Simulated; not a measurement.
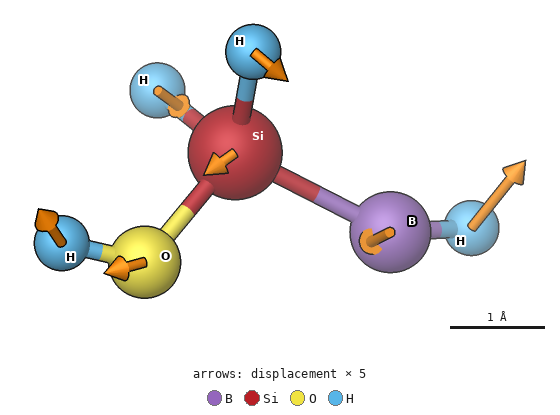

A relaxation of BSiH4O (multiplicity 2). The starting structure is drawn; orange arrows show the displacements, magnified 5 times. The two geometries are superimposed by the best rigid fit.

Style: ball-and-stick. Shown at a tilt.

Theory: UKS PBE0-D4/def2-TZVP.

Input file:
```yaml
crystal:
  periodic: [false, false, false]
  atoms:
    - {symbol: B, position_ang: [-1.448180, -0.426100, -0.789340]}
    - {symbol: Si, position_ang: [0.140330, 0.276480, 0.013170]}
    - {symbol: O, position_ang: [1.010730, -1.014910, 0.543240]}
    - {symbol: H, position_ang: [-2.567250, -0.180990, -0.959980]}
    - {symbol: H, position_ang: [0.955240, 1.038110, -0.962810]}
    - {symbol: H, position_ang: [0.062160, 1.201950, 1.172490]}
    - {symbol: H, position_ang: [1.846960, -0.894540, 0.983220]}
basis:
  gaussian: {orbitals: def2-TZVP}
magnetization: {spin_polarized: true, initial_magnetization: 1}
hamiltonian: {xc: pbe0, dispersion: d4}
relax: {f_tol: 0.005, max_steps: 200}
```

Command:
```bash
dft run in.yaml --threads 2 --pin off --events-out ev --progress --plain --max-ram 4352MiB
```

### What happened in the run?

After 11 accepted moves (12 points after the start) the energy has fallen by 13.9 kJ/mol. Largest force component: 1.5 eV/Å at the start, 0.00094 eV/Å at the end. The line search rejected the trial step at point 11 of the run, counted from 0. H4 moves most after the best rigid fit: 0.20 Å. By element the largest moves are H 0.20 Å, B 0.17 Å, O 0.11 Å, Si 0.09 Å. Some distances before and after: B1–Si2 1.913 → 1.966 Å, B1–H4 1.158 → 1.188 Å, Si2–H5 1.482 → 1.495 Å, Si2–H6 1.485 → 1.495 Å. Bond angles that change, for instance: B1–Si2–H6 120.8° → 108.9°, O3–Si2–H6 105.4° → 110.4°, H5–Si2–H6 102.9° → 107.9°. Among other motions, groups turn about B1–Si2 by about 35°. The run took 44 s on 2 threads of Arm Neoverse V1, with other jobs on the host.
